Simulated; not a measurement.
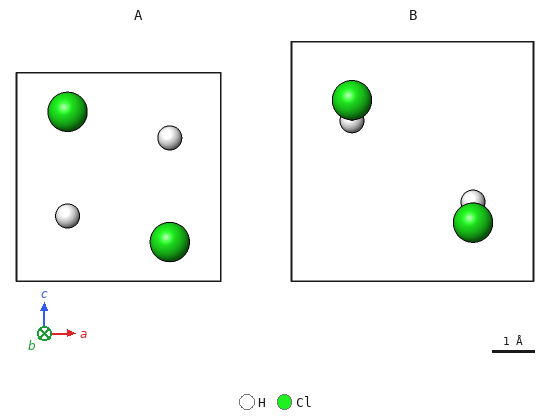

Two geometries of crystalline HCl (built on the AuCd (B19) type) (coarse preliminary run), drawn at one scale. One is the start of a relaxation, the other its converged end. The picture is a ball-and-stick view of the cell of the calculation, seen along the b axis.

These are results of DFT PBE, scalar-relativistic, plane waves, PAW, not measurements. (plane-wave cutoff 420 eV; k-point mesh 4 × 6 × 4; occupations gaussian; smearing width 0.1 eV; no spin polarisation; cell and atoms relaxed; force threshold 0.04 eV/Å; at most 70 steps)

Question: Which geometry has the lower energy?

Answer: Structure B is the relaxed one. Case: AuCd (B19) type (Pmma, No. 51). Over 16 accepted moves (17 points after the start) the energy falls by 1826 meV per atom. The largest force component goes from 0.63 to 0.0068 eV/Å. The pressure goes from −5.78 to 0.12 GPa. The SCF was repeated once at an unchanged geometry on a basis and grid sized afresh for the cell, which shifted the energy by 5.1 meV per atom at most. The largest moves relative to the cell, 2.06 Å, are those of H atoms. Largest moves by element: H 2.06 Å, Cl 0.33 Å. The drawn cell changes as follows: a 4.920 → 5.825 Å (+18.4 %), b 3.256 → 2.985 Å (−8.3 %), c 5.023 → 5.770 Å (+14.9 %); the volume changes by +24.7 %. Near-neighbour distances that change, for instance: Cl–H 2.989 → 1.572 Å, Cl–Cl 3.256 → 2.985 Å. New bonds form, among them: Cl–H (2.99 → 1.57 Å). The space group stays Pmma (No. 51). Cost: 43 s on 1 thread of Arm Neoverse V1, on a shared host, peak memory 0.34 GiB.

Limits of the set-up: layers or molecules are held without a dispersion correction, so their spacing is unreliable.
